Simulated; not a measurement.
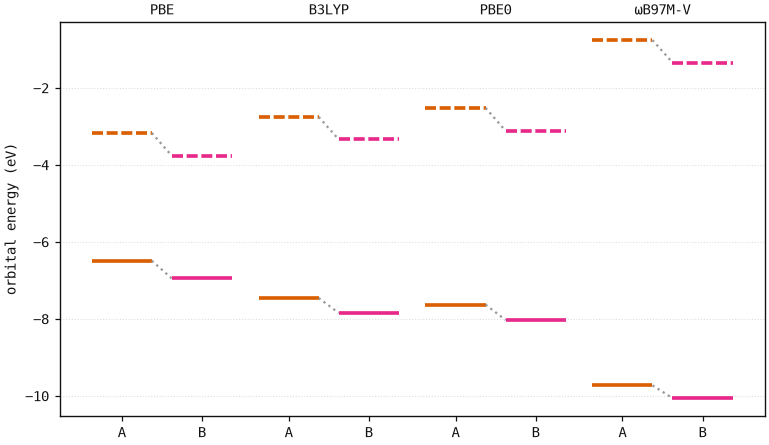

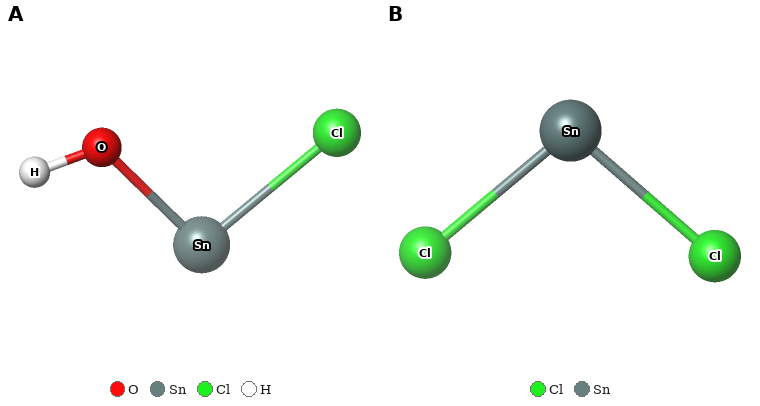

One change: A, SnHOCl (SMILES [OH][Sn][Cl]), becomes B, SnCl₂ (SMILES [Cl][Sn][Cl]). OH on Sn is replaced by Cl. HOMO (solid) and LUMO (dashed) computed in def2-TZVPP at PBE0-D4/def2-TZVP geometries, both minima by their frequencies, gas phase.

What does the change do to HOMO and LUMO?

Answer. PBE: the HOMO falls by 0.46 eV, the LUMO falls by 0.59 eV, and the separation goes from 3.32 to 3.19 eV. B3LYP: the HOMO falls by 0.39 eV, the LUMO falls by 0.59 eV, and the separation goes from 4.70 to 4.51 eV. PBE0: the HOMO falls by 0.40 eV, the LUMO falls by 0.60 eV, and the separation goes from 5.11 to 4.91 eV. ωB97M-V: the HOMO falls by 0.33 eV, the LUMO falls by 0.58 eV, and the separation goes from 8.97 to 8.72 eV.

Do the functionals agree on the effect?

Answer. They agree on the direction for both levels; the HOMO shift lies between −0.46 and −0.33 eV and the LUMO shift between −0.60 and −0.58 eV, while the separations themselves differ by up to 5.6 eV between functionals.

Known limits of this run: core potentials past krypton; spin-orbit coupling is left out, and with Sn it can shift these values.
